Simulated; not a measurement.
Molecular dynamics, with input and output: Si2H8 (part 1 of 5)

System: Si2H8.
Method: RKS PBE0/def2-SVP.

It belongs to a series of runs on one base structure; here: dynamics from the highest image of the converged band.

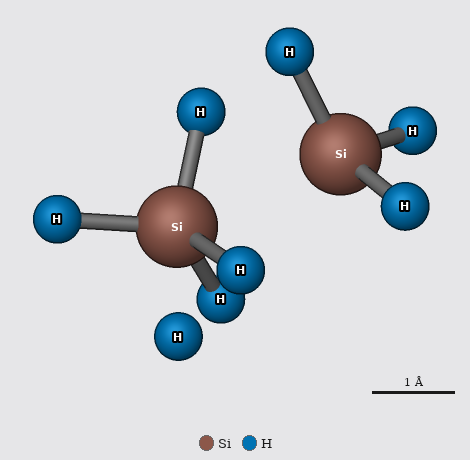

The starting structure (ball-and-stick view, seen at a tilt).

The input:
```yaml
crystal:
  periodic: [false, false, false]
  atoms:
    - { symbol: Si, position_ang: [-0.31774, 0.05203, 0.005367] }
    - { symbol: Si, position_ang: [-0.070238, -0.050466, 2.640398] }
    - { symbol: H, position_ang: [-1.084077, -0.230813, 3.732094] }
    - { symbol: H, position_ang: [0.879474, -1.203404, 2.632894] }
    - { symbol: H, position_ang: [0.670487, 1.230334, 2.847525] }
    - { symbol: H, position_ang: [1.186243, 0.177354, 0.285749] }
    - { symbol: H, position_ang: [-0.561305, 1.251869, -0.861687] }
    - { symbol: H, position_ang: [-0.467256, -1.338031, -0.515774] }
    - { symbol: H, position_ang: [-2.011396, 0.056948, 0.316969] }
    - { symbol: H, position_ang: [-1.35699, 0.054179, 1.259864] }
basis:
  gaussian: { orbitals: def2-SVP }
hamiltonian:
  xc: pbe0
md:
  timestep: 0.5
  n_steps: 200
  ensemble: nve
  temperature: 300.0
  initial_velocities: maxwell_boltzmann
  seed: 4591
```

Run on 1 thread of Arm Neoverse V1, 24 GiB of memory available, shared host.

Launched with:
```bash
dft run input.yaml --threads 1 --pin off --max-ram 2048MiB --backend cpu --events-out ev --progress --plain --runs-dir out
```

Log:
```
Engine: dft, aarch64-unknown-linux-gnu
Functional definition: PBE0
  parameter a = 0.25
  parameter kappa = 0.804
  parameter beta = 0.06672455060314922
  exchange = (1 - a)*pbe_x(kappa = kappa, mu = beta*pi^2/3) + a*exact_x
  correlation = pbe_c(beta = beta)
793 factors; integrals over basis functions are off by at most 4.6e-4 eV
mean field evaluation 1: about -15869.1217 eV, gradient 8.6e0 eV
mean field evaluation 2: about -15869.3811 eV, gradient 2.6e0 eV
mean field evaluation 4: about -15869.4084 eV, gradient 1.9e-1 eV
mean field evaluation 8: about -15869.4085 eV, gradient 1.3e-3 eV
mean field -15869.40850798 eV, -583.1900059970 hartree, gradient 1.9e-5 eV, S^2 0.000000; 0 other end points of the search recorded, 0 dependent functions left out
the calculation of the forces begins
reference -15869.40853597 eV, -583.1900070255 hartree; 18, 18 occupied and 58, 58 virtual orbitals, 793 factors
md step     0: t =     0.00 fs  T =   300.0 K  F+E_penalty+E_count = -15869.40850798 eV  E_kin = 0.310224 eV  conserved = -15869.09828399 eV  (22 SCF iters)
these checks for a lower state are left out or cut short: starts, cluster_reference, orbital_swaps, neighbouring_geometries, increment
793 factors; integrals over basis functions are off by at most 4.6e-4 eV
mean field evaluation 16: about -15869.4063 eV, gradient 1.7e-2 eV
mean field -15869.40631480 eV, -583.1899253990 hartree, gradient 1.9e-5 eV, S^2 0.000000; 0 other end points of the search recorded, 0 dependent functions left out
the calculation of the forces begins
reference -15869.40634275 eV, -583.1899264262 hartree; 18, 18 occupied and 58, 58 virtual orbitals, 793 factors
md step     1: t =     0.50 fs  T =   297.9 K  F+E_penalty+E_count = -15869.40631480 eV  E_kin = 0.308028 eV  conserved = -15869.09828690 eV  (23 SCF iters)
[... from here on the SCF iterations and repeated set-up lines of each step are left out, up to the last step ...]
md step     2: t =     1.00 fs  T =   291.1 K  F+E_penalty+E_count = -15869.39930586 eV  E_kin = 0.301042 eV  conserved = -15869.09826422 eV  (22 SCF iters)
md step     3: t =     1.50 fs  T =   280.1 K  F+E_penalty+E_count = -15869.38788775 eV  E_kin = 0.289670 eV  conserved = -15869.09821769 eV  (22 SCF iters)
md step     4: t =     2.00 fs  T =   265.6 K  F+E_penalty+E_count = -15869.37284524 eV  E_kin = 0.274693 eV  conserved = -15869.09815214 eV  (23 SCF iters)
md step     5: t =     2.50 fs  T =   248.7 K  F+E_penalty+E_count = -15869.35526598 eV  E_kin = 0.257192 eV  conserved = -15869.09807397 eV  (23 SCF iters)
md step     6: t =     3.00 fs  T =   230.6 K  F+E_penalty+E_count = -15869.33642472 eV  E_kin = 0.238431 eV  conserved = -15869.09799359 eV  (23 SCF iters)
md step     7: t =     3.50 fs  T =   212.5 K  F+E_penalty+E_count = -15869.31763262 eV  E_kin = 0.219714 eV  conserved = -15869.09791902 eV  (22 SCF iters)
md step     8: t =     4.00 fs  T =   195.6 K  F+E_penalty+E_count = -15869.30009549 eV  E_kin = 0.202237 eV  conserved = -15869.09785862 eV  (23 SCF iters)
md step     9: t =     4.50 fs  T =   180.8 K  F+E_penalty+E_count = -15869.28479233 eV  E_kin = 0.186975 eV  conserved = -15869.09781689 eV  (23 SCF iters)
md step    10: t =     5.00 fs  T =   168.9 K  F+E_penalty+E_count = -15869.27240620 eV  E_kin = 0.174612 eV  conserved = -15869.09779448 eV  (22 SCF iters)
md step    11: t =     5.50 fs  T =   160.1 K  F+E_penalty+E_count = -15869.26331375 eV  E_kin = 0.165525 eV  conserved = -15869.09778882 eV  (23 SCF iters)
md step    12: t =     6.00 fs  T =   154.6 K  F+E_penalty+E_count = -15869.25762891 eV  E_kin = 0.159834 eV  conserved = -15869.09779459 eV  (22 SCF iters)
md step    13: t =     6.50 fs  T =   152.3 K  F+E_penalty+E_count = -15869.25528763 eV  E_kin = 0.157482 eV  conserved = -15869.09780555 eV  (23 SCF iters)
md step    14: t =     7.00 fs  T =   153.1 K  F+E_penalty+E_count = -15869.25615045 eV  E_kin = 0.158335 eV  conserved = -15869.09781567 eV  (23 SCF iters)
md step    15: t =     7.50 fs  T =   156.9 K  F+E_penalty+E_count = -15869.26010174 eV  E_kin = 0.162280 eV  conserved = -15869.09782130 eV  (23 SCF iters)
md step    16: t =     8.00 fs  T =   163.7 K  F+E_penalty+E_count = -15869.26712191 eV  E_kin = 0.169301 eV  conserved = -15869.09782087 eV  (23 SCF iters)
md step    17: t =     8.50 fs  T =   173.6 K  F+E_penalty+E_count = -15869.27732195 eV  E_kin = 0.179505 eV  conserved = -15869.09781731 eV  (23 SCF iters)
md step    18: t =     9.00 fs  T =   186.7 K  F+E_penalty+E_count = -15869.29092178 eV  E_kin = 0.193107 eV  conserved = -15869.09781443 eV  (21 SCF iters)
md step    19: t =     9.50 fs  T =   203.4 K  F+E_penalty+E_count = -15869.30818472 eV  E_kin = 0.210363 eV  conserved = -15869.09782134 eV  (24 SCF iters)
md step    20: t =    10.00 fs  T =   223.8 K  F+E_penalty+E_count = -15869.32930166 eV  E_kin = 0.231453 eV  conserved = -15869.09784884 eV  (22 SCF iters)
md step    21: t =    10.50 fs  T =   247.9 K  F+E_penalty+E_count = -15869.35425905 eV  E_kin = 0.256356 eV  conserved = -15869.09790310 eV  (21 SCF iters)
md step    22: t =    11.00 fs  T =   275.4 K  F+E_penalty+E_count = -15869.38275180 eV  E_kin = 0.284768 eV  conserved = -15869.09798331 eV  (21 SCF iters)
md step    23: t =    11.50 fs  T =   305.7 K  F+E_penalty+E_count = -15869.41420987 eV  E_kin = 0.316137 eV  conserved = -15869.09807259 eV  (21 SCF iters)
md step    24: t =    12.00 fs  T =   338.4 K  F+E_penalty+E_count = -15869.44803606 eV  E_kin = 0.349897 eV  conserved = -15869.09813885 eV  (21 SCF iters)
md step    25: t =    12.50 fs  T =   373.2 K  F+E_penalty+E_count = -15869.48406923 eV  E_kin = 0.385930 eV  conserved = -15869.09813898 eV  (21 SCF iters)
md step    26: t =    13.00 fs  T =   411.1 K  F+E_penalty+E_count = -15869.52317240 eV  E_kin = 0.425135 eV  conserved = -15869.09803789 eV  (21 SCF iters)
md step    27: t =    13.50 fs  T =   454.3 K  F+E_penalty+E_count = -15869.56766293 eV  E_kin = 0.469825 eV  conserved = -15869.09783819 eV  (21 SCF iters)
md step    28: t =    14.00 fs  T =   506.3 K  F+E_penalty+E_count = -15869.62119117 eV  E_kin = 0.523592 eV  conserved = -15869.09759904 eV  (21 SCF iters)
md step    29: t =    14.50 fs  T =   570.9 K  F+E_penalty+E_count = -15869.68780688 eV  E_kin = 0.590381 eV  conserved = -15869.09742585 eV  (21 SCF iters)
md step    30: t =    15.00 fs  T =   650.8 K  F+E_penalty+E_count = -15869.77036721 eV  E_kin = 0.672939 eV  conserved = -15869.09742830 eV  (21 SCF iters)
md step    31: t =    15.50 fs  T =   745.9 K  F+E_penalty+E_count = -15869.86893051 eV  E_kin = 0.771270 eV  conserved = -15869.09766050 eV  (21 SCF iters)
md step    32: t =    16.00 fs  T =   852.8 K  F+E_penalty+E_count = -15869.97999004 eV  E_kin = 0.881903 eV  conserved = -15869.09808664 eV  (21 SCF iters)
md step    33: t =    16.50 fs  T =   965.5 K  F+E_penalty+E_count = -15870.09704245 eV  E_kin = 0.998446 eV  conserved = -15869.09859603 eV  (21 SCF iters)
md step    34: t =    17.00 fs  T =  1076.5 K  F+E_penalty+E_count = -15870.21227419 eV  E_kin = 1.113218 eV  conserved = -15869.09905589 eV  (21 SCF iters)
md step    35: t =    17.50 fs  T =  1179.0 K  F+E_penalty+E_count = -15870.31859330 eV  E_kin = 1.219227 eV  conserved = -15869.09936632 eV  (20 SCF iters)
md step    36: t =    18.00 fs  T =  1268.5 K  F+E_penalty+E_count = -15870.41119376 eV  E_kin = 1.311707 eV  conserved = -15869.09948653 eV  (20 SCF iters)
md step    37: t =    18.50 fs  T =  1343.0 K  F+E_penalty+E_count = -15870.48823241 eV  E_kin = 1.388802 eV  conserved = -15869.09943018 eV  (20 SCF iters)
md step    38: t =    19.00 fs  T =  1403.6 K  F+E_penalty+E_count = -15870.55066038 eV  E_kin = 1.451413 eV  conserved = -15869.09924717 eV  (20 SCF iters)
md step    39: t =    19.50 fs  T =  1453.0 K  F+E_penalty+E_count = -15870.60149398 eV  E_kin = 1.502495 eV  conserved = -15869.09899910 eV  (20 SCF iters)
md step    40: t =    20.00 fs  T =  1495.2 K  F+E_penalty+E_count = -15870.64485487 eV  E_kin = 1.546109 eV  conserved = -15869.09874622 eV  (21 SCF iters)
md step    41: t =    20.50 fs  T =  1534.2 K  F+E_penalty+E_count = -15870.68500699 eV  E_kin = 1.586467 eV  conserved = -15869.09854001 eV  (21 SCF iters)
md step    42: t =    21.00 fs  T =  1573.5 K  F+E_penalty+E_count = -15870.72553573 eV  E_kin = 1.627121 eV  conserved = -15869.09841487 eV  (21 SCF iters)
md step    43: t =    21.50 fs  T =  1615.3 K  F+E_penalty+E_count = -15870.76878200 eV  E_kin = 1.670397 eV  conserved = -15869.09838486 eV  (21 SCF iters)
md step    44: t =    22.00 fs  T =  1660.6 K  F+E_penalty+E_count = -15870.81559877 eV  E_kin = 1.717158 eV  conserved = -15869.09844105 eV  (21 SCF iters)
md step    45: t =    22.50 fs  T =  1708.7 K  F+E_penalty+E_count = -15870.86545699 eV  E_kin = 1.766901 eV  conserved = -15869.09855629 eV  (21 SCF iters)
md step    46: t =    23.00 fs  T =  1758.2 K  F+E_penalty+E_count = -15870.91684030 eV  E_kin = 1.818147 eV  conserved = -15869.09869285 eV  (21 SCF iters)
md step    47: t =    23.50 fs  T =  1807.4 K  F+E_penalty+E_count = -15870.96780290 eV  E_kin = 1.868990 eV  conserved = -15869.09881311 eV  (21 SCF iters)
md step    48: t =    24.00 fs  T =  1854.4 K  F+E_penalty+E_count = -15871.01652607 eV  E_kin = 1.917635 eV  conserved = -15869.09889095 eV  (21 SCF iters)
md step    49: t =    24.50 fs  T =  1898.1 K  F+E_penalty+E_count = -15871.06172125 eV  E_kin = 1.962804 eV  conserved = -15869.09891730 eV  (21 SCF iters)
md step    50: t =    25.00 fs  T =  1937.9 K  F+E_penalty+E_count = -15871.10279396 eV  E_kin = 2.003896 eV  conserved = -15869.09889810 eV  (21 SCF iters)
md step    51: t =    25.50 fs  T =  1973.7 K  F+E_penalty+E_count = -15871.13976868 eV  E_kin = 2.040915 eV  conserved = -15869.09885320 eV  (21 SCF iters)
md step    52: t =    26.00 fs  T =  2005.8 K  F+E_penalty+E_count = -15871.17301708 eV  E_kin = 2.074209 eV  conserved = -15869.09880791 eV  (21 SCF iters)
md step    53: t =    26.50 fs  T =  2034.8 K  F+E_penalty+E_count = -15871.20288555 eV  E_kin = 2.104095 eV  conserved = -15869.09879019 eV  (21 SCF iters)
md step    54: t =    27.00 fs  T =  2060.3 K  F+E_penalty+E_count = -15871.22931625 eV  E_kin = 2.130497 eV  conserved = -15869.09881894 eV  (21 SCF iters)
md step    55: t =    27.50 fs  T =  2081.8 K  F+E_penalty+E_count = -15871.25159760 eV  E_kin = 2.152703 eV  conserved = -15869.09889501 eV  (21 SCF iters)
md step    56: t =    28.00 fs  T =  2097.9 K  F+E_penalty+E_count = -15871.26837036 eV  E_kin = 2.169370 eV  conserved = -15869.09900026 eV  (19 SCF iters)
md step    57: t =    28.50 fs  T =  2107.1 K  F+E_penalty+E_count = -15871.27796238 eV  E_kin = 2.178875 eV  conserved = -15869.09908775 eV  (20 SCF iters)
md step    58: t =    29.00 fs  T =  2108.1 K  F+E_penalty+E_count = -15871.27909333 eV  E_kin = 2.179994 eV  conserved = -15869.09909899 eV  (19 SCF iters)
md step    59: t =    29.50 fs  T =  2101.2 K  F+E_penalty+E_count = -15871.27176806 eV  E_kin = 2.172787 eV  conserved = -15869.09898120 eV  (20 SCF iters)
md step    60: t =    30.00 fs  T =  2088.1 K  F+E_penalty+E_count = -15871.25802288 eV  E_kin = 2.159299 eV  conserved = -15869.09872390 eV  (19 SCF iters)
md step    61: t =    30.50 fs  T =  2073.0 K  F+E_penalty+E_count = -15871.24202789 eV  E_kin = 2.143647 eV  conserved = -15869.09838095 eV  (19 SCF iters)
md step    62: t =    31.00 fs  T =  2060.9 K  F+E_penalty+E_count = -15871.22922154 eV  E_kin = 2.131158 eV  conserved = -15869.09806393 eV  (19 SCF iters)
md step    63: t =    31.50 fs  T =  2056.6 K  F+E_penalty+E_count = -15871.22461196 eV  E_kin = 2.126718 eV  conserved = -15869.09789351 eV  (19 SCF iters)
md step    64: t =    32.00 fs  T =  2062.7 K  F+E_penalty+E_count = -15871.23096576 eV  E_kin = 2.133031 eV  conserved = -15869.09793525 eV  (21 SCF iters)
md step    65: t =    32.50 fs  T =  2078.8 K  F+E_penalty+E_count = -15871.24783536 eV  E_kin = 2.149678 eV  conserved = -15869.09815740 eV  (20 SCF iters)
md step    66: t =    33.00 fs  T =  2101.9 K  F+E_penalty+E_count = -15871.27199984 eV  E_kin = 2.173548 eV  conserved = -15869.09845138 eV  (20 SCF iters)
md step    67: t =    33.50 fs  T =  2127.9 K  F+E_penalty+E_count = -15871.29906003 eV  E_kin = 2.200369 eV  conserved = -15869.09869122 eV  (20 SCF iters)
md step    68: t =    34.00 fs  T =  2153.1 K  F+E_penalty+E_count = -15871.32531894 eV  E_kin = 2.226523 eV  conserved = -15869.09879608 eV  (20 SCF iters)
md step    69: t =    34.50 fs  T =  2176.1 K  F+E_penalty+E_count = -15871.34904671 eV  E_kin = 2.250294 eV  conserved = -15869.09875264 eV  (20 SCF iters)
md step    70: t =    35.00 fs  T =  2197.2 K  F+E_penalty+E_count = -15871.37073331 eV  E_kin = 2.272128 eV  conserved = -15869.09860555 eV  (20 SCF iters)
md step    71: t =    35.50 fs  T =  2218.4 K  F+E_penalty+E_count = -15871.39246788 eV  E_kin = 2.294043 eV  conserved = -15869.09842448 eV  (20 SCF iters)
md step    72: t =    36.00 fs  T =  2242.2 K  F+E_penalty+E_count = -15871.41690783 eV  E_kin = 2.318633 eV  conserved = -15869.09827436 eV  (20 SCF iters)
md step    73: t =    36.50 fs  T =  2270.7 K  F+E_penalty+E_count = -15871.44629970 eV  E_kin = 2.348105 eV  conserved = -15869.09819462 eV  (20 SCF iters)
md step    74: t =    37.00 fs  T =  2305.1 K  F+E_penalty+E_count = -15871.48185232 eV  E_kin = 2.383657 eV  conserved = -15869.09819575 eV  (20 SCF iters)
md step    75: t =    37.50 fs  T =  2345.3 K  F+E_penalty+E_count = -15871.52353692 eV  E_kin = 2.425268 eV  conserved = -15869.09826845 eV  (20 SCF iters)
md step    76: t =    38.00 fs  T =  2390.4 K  F+E_penalty+E_count = -15871.57021697 eV  E_kin = 2.471825 eV  conserved = -15869.09839162 eV  (20 SCF iters)
md step    77: t =    38.50 fs  T =  2438.3 K  F+E_penalty+E_count = -15871.61995718 eV  E_kin = 2.521415 eV  conserved = -15869.09854255 eV  (20 SCF iters)
md step    78: t =    39.00 fs  T =  2486.9 K  F+E_penalty+E_count = -15871.67036415 eV  E_kin = 2.571661 eV  conserved = -15869.09870299 eV  (20 SCF iters)
md step    79: t =    39.50 fs  T =  2533.7 K  F+E_penalty+E_count = -15871.71887826 eV  E_kin = 2.620019 eV  conserved = -15869.09885896 eV  (20 SCF iters)
md step    80: t =    40.00 fs  T =  2576.2 K  F+E_penalty+E_count = -15871.76300910 eV  E_kin = 2.664009 eV  conserved = -15869.09899996 eV  (20 SCF iters)
md step    81: t =    40.50 fs  T =  2612.4 K  F+E_penalty+E_count = -15871.80053470 eV  E_kin = 2.701422 eV  conserved = -15869.09911278 eV  (20 SCF iters)
md step    82: t =    41.00 fs  T =  2640.5 K  F+E_penalty+E_count = -15871.82970609 eV  E_kin = 2.730521 eV  conserved = -15869.09918470 eV  (19 SCF iters)
md step    83: t =    41.50 fs  T =  2659.6 K  F+E_penalty+E_count = -15871.84945188 eV  E_kin = 2.750249 eV  conserved = -15869.09920300 eV  (19 SCF iters)
md step    84: t =    42.00 fs  T =  2669.4 K  F+E_penalty+E_count = -15871.85957416 eV  E_kin = 2.760416 eV  conserved = -15869.09915846 eV  (19 SCF iters)
md step    85: t =    42.50 fs  T =  2670.8 K  F+E_penalty+E_count = -15871.86089423 eV  E_kin = 2.761848 eV  conserved = -15869.09904575 eV  (20 SCF iters)
md step    86: t =    43.00 fs  T =  2665.6 K  F+E_penalty+E_count = -15871.85531252 eV  E_kin = 2.756444 eV  conserved = -15869.09886879 eV  (20 SCF iters)
md step    87: t =    43.50 fs  T =  2656.5 K  F+E_penalty+E_count = -15871.84571957 eV  E_kin = 2.747076 eV  conserved = -15869.09864375 eV  (20 SCF iters)
md step    88: t =    44.00 fs  T =  2647.1 K  F+E_penalty+E_count = -15871.83569334 eV  E_kin = 2.737287 eV  conserved = -15869.09840674 eV  (20 SCF iters)
md step    89: t =    44.50 fs  T =  2640.7 K  F+E_penalty+E_count = -15871.82890581 eV  E_kin = 2.730694 eV  conserved = -15869.09821192 eV  (20 SCF iters)
md step    90: t =    45.00 fs  T =  2640.2 K  F+E_penalty+E_count = -15871.82826540 eV  E_kin = 2.730144 eV  conserved = -15869.09812104 eV  (19 SCF iters)
md step    91: t =    45.50 fs  T =  2646.6 K  F+E_penalty+E_count = -15871.83498857 eV  E_kin = 2.736813 eV  conserved = -15869.09817560 eV  (19 SCF iters)
md step    92: t =    46.00 fs  T =  2659.0 K  F+E_penalty+E_count = -15871.84798917 eV  E_kin = 2.749616 eV  conserved = -15869.09837319 eV  (19 SCF iters)
md step    93: t =    46.50 fs  T =  2674.2 K  F+E_penalty+E_count = -15871.86394904 eV  E_kin = 2.765290 eV  conserved = -15869.09865886 eV  (19 SCF iters)
md step    94: t =    47.00 fs  T =  2687.6 K  F+E_penalty+E_count = -15871.87817565 eV  E_kin = 2.779231 eV  conserved = -15869.09894423 eV  (19 SCF iters)
md step    95: t =    47.50 fs  T =  2695.0 K  F+E_penalty+E_count = -15871.88596497 eV  E_kin = 2.786821 eV  conserved = -15869.09914384 eV  (19 SCF iters)
md step    96: t =    48.00 fs  T =  2693.0 K  F+E_penalty+E_count = -15871.88394628 eV  E_kin = 2.784744 eV  conserved = -15869.09920179 eV  (19 SCF iters)
md step    97: t =    48.50 fs  T =  2680.5 K  F+E_penalty+E_count = -15871.87095957 eV  E_kin = 2.771852 eV  conserved = -15869.09910778 eV  (20 SCF iters)
md step    98: t =    49.00 fs  T =  2658.8 K  F+E_penalty+E_count = -15871.84825264 eV  E_kin = 2.749362 eV  conserved = -15869.09889088 eV  (19 SCF iters)
md step    99: t =    49.50 fs  T =  2630.8 K  F+E_penalty+E_count = -15871.81906954 eV  E_kin = 2.720466 eV  conserved = -15869.09860377 eV  (19 SCF iters)
md step   100: t =    50.00 fs  T =  2600.9 K  F+E_penalty+E_count = -15871.78785177 eV  E_kin = 2.689547 eV  conserved = -15869.09830482 eV  (19 SCF iters)
md step   101: t =    50.50 fs  T =  2573.6 K  F+E_penalty+E_count = -15871.75931419 eV  E_kin = 2.661267 eV  conserved = -15869.09804706 eV  (19 SCF iters)
md step   102: t =    51.00 fs  T =  2552.7 K  F+E_penalty+E_count = -15871.73761014 eV  E_kin = 2.639745 eV  conserved = -15869.09786473 eV  (19 SCF iters)
md step   103: t =    51.50 fs  T =  2541.4 K  F+E_penalty+E_count = -15871.72575611 eV  E_kin = 2.627983 eV  conserved = -15869.09777306 eV  (19 SCF iters)
md step   104: t =    52.00 fs  T =  2541.0 K  F+E_penalty+E_count = -15871.72536467 eV  E_kin = 2.627596 eV  conserved = -15869.09776848 eV  (20 SCF iters)
md step   105: t =    52.50 fs  T =  2551.9 K  F+E_penalty+E_count = -15871.73666425 eV  E_kin = 2.638828 eV  conserved = -15869.09783580 eV  (19 SCF iters)
md step   106: t =    53.00 fs  T =  2573.1 K  F+E_penalty+E_count = -15871.75871014 eV  E_kin = 2.660754 eV  conserved = -15869.09795606 eV  (20 SCF iters)
md step   107: t =    53.50 fs  T =  2602.9 K  F+E_penalty+E_count = -15871.78967615 eV  E_kin = 2.691566 eV  conserved = -15869.09811046 eV  (20 SCF iters)
md step   108: t =    54.00 fs  T =  2638.9 K  F+E_penalty+E_count = -15871.82714752 eV  E_kin = 2.728864 eV  conserved = -15869.09828362 eV  (19 SCF iters)
md step   109: t =    54.50 fs  T =  2678.6 K  F+E_penalty+E_count = -15871.86837627 eV  E_kin = 2.769914 eV  conserved = -15869.09846232 eV  (19 SCF iters)
md step   110: t =    55.00 fs  T =  2719.2 K  F+E_penalty+E_count = -15871.91050977 eV  E_kin = 2.811878 eV  conserved = -15869.09863194 eV  (19 SCF iters)
md step   111: t =    55.50 fs  T =  2758.1 K  F+E_penalty+E_count = -15871.95082942 eV  E_kin = 2.852051 eV  conserved = -15869.09877836 eV  (19 SCF iters)
md step   112: t =    56.00 fs  T =  2792.9 K  F+E_penalty+E_count = -15871.98700882 eV  E_kin = 2.888128 eV  conserved = -15869.09888077 eV  (20 SCF iters)
```

The PBE0/def2-SVP dynamics run behind this (10 atoms in its input) took 6.4 min of wall time on one thread of Arm Neoverse V1. The machine was shared with other jobs. The program was a development build.
